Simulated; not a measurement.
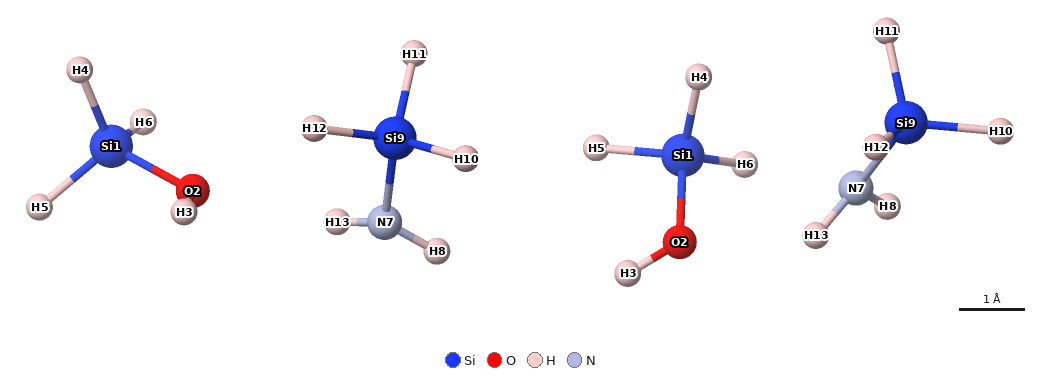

Two geometries of Si2NH9O, drawn at one scale. One is the start of a relaxation, the other its converged end. A ball-and-stick model, seen at a tilt.

Theory: RHF/6-31G* in the program. (no spin polarisation; force threshold 0.03 eV/Å; at most 50 steps)

Which one is relaxed?

Answer. The left one is the relaxed one. The run was meant to prepare an end point of a later path (reaction) calculation, from a guessed geometry; whether the relaxed structure still is that end point isn't judged here. The atom that moves furthest after the best rigid fit is H3 (1.61 Å). Largest moves by element: H 1.61 Å, O 1.03 Å, N 0.95 Å, Si 0.85 Å. Near-neighbour distances that change, for instance: N7–H13 1.024 → 1.000 Å, Si1–O2 1.671 → 1.654 Å, N7–Si9 1.731 → 1.721 Å, Si1–H4 1.466 → 1.476 Å. Bond angles that change, for instance: O2–Si1–H6 112.2° → 106.5°, O2–Si1–H5 105.9° → 111.0°, Si1–O2–H3 115.1° → 118.8°. Among other motions, groups turn about Si1–O2 by about 65°. The energy falls by 0.130 eV in 33 accepted moves (37 points after the start). Largest force component: 0.86 eV/Å at the start, 0.027 eV/Å at the end. The line search rejected the trial steps at points 4, 14, 34, 36 of the run, counted from 0. The forces were under the threshold at step 29 (counted from 0), but the run went on from there.

Limits of the set-up: the start holds two separate molecules, 2.2 Å apart at their closest, whose relative position is a soft coordinate and is computed without a dispersion correction; Hartree-Fock leaves out electron correlation.

The run behind this (13 atoms in its input) needed 65 s of wall time on one thread of Arm Neoverse V2, with a peak memory of 0.16 GiB. Command: `dft run input.yaml --threads 1 --pin off --max-ram 2048MiB --backend cpu --events-out ev --progress --plain --runs-dir out`. The host was shared, and the program was a development build.
